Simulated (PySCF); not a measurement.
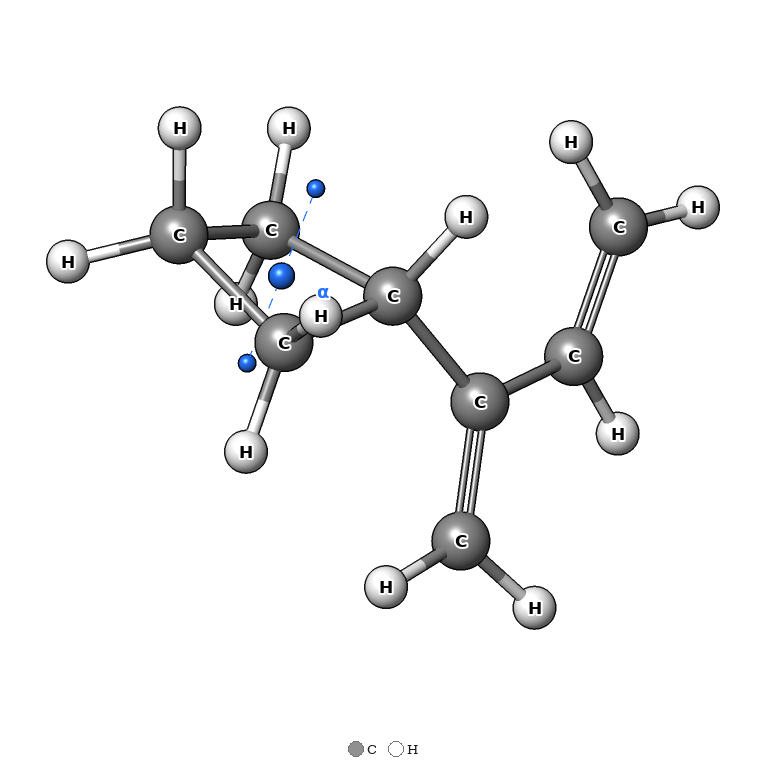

The small points mark where nucleus-independent chemical shifts (NICS) were computed: at the centre of each lettered ring and 1 Å above and below it. Geometry: a frame of a GFN2-xTB molecular-dynamics simulation, not a minimum. Level of theory: GIAO PBE0/pcSseg-1 NMR shielding, non-relativistic, gas phase (PySCF 2.14.0).

Give NICS(0), NICS(1) and the out-of-plane component NICS(1)zz for each ring (means of the two sides).

```csv
ring,members,NICS(0),NICS(1),NICS(1)zz
α,C4,−1.0,−0.7,4.1
```

Values in ppm.

Cost: the PBE0/pcSseg-1 NMR shielding run behind this (20 atoms in its input) took 38 s on one thread (processor not recorded).
